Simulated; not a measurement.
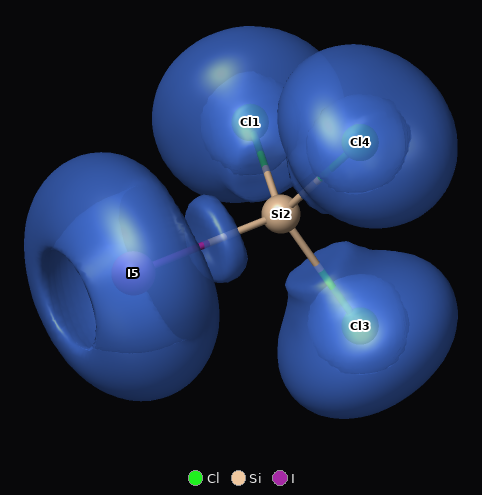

The picture shows: Cl3ISi (SMILES Cl[Si](Cl)(Cl)I). Isosurface of the ELF at 0.75 (blue), seen at an oblique angle. Core shells and regions of very low density are left out.

Geometry: PBE0-D4/def2-TZVP; core potentials replace the inner electrons of I.

Level of theory: RKS PBE0-D4/def2-TZVPP.

```
atom    x (Å)    y (Å)    z (Å)
  Cl  -0.8146  -0.3562   1.8377
  Si   0.0012  -0.0785   0.0029
  Cl   1.7782  -1.0504  -0.0797
  Cl  -1.2415  -0.8621  -1.3939
   I   0.3268   2.2736  -0.4084
```

Question: What do the ELF domains correspond to?

Answer: The ELF exceeds this value in one region between bonded I–Si atoms (shared pairs), three regions on Cl in which the atom's valence shell and bonds are merged and one ring or bowl of non-bonding electrons around I.

Values along some short contacts:
Si–Cl (2.03 Å): the ELF peaks at about 0.85 between the atoms, as expected for a shared but strongly polarised pair. Si–I (2.41 Å): the ELF peaks at about 0.90 between the atoms, as expected for a shared electron pair.

A run of the PBE0-D4/def2-TZVPP single point behind this (5 atoms in its input) took 1.3 s of wall time on 4 threads of AMD EPYC 9R45. Command: `dft run in.yaml --threads 4 --pin off --events-out ev --progress --plain --max-ram 10444MiB`. The host was shared with other jobs. The program was a development build.
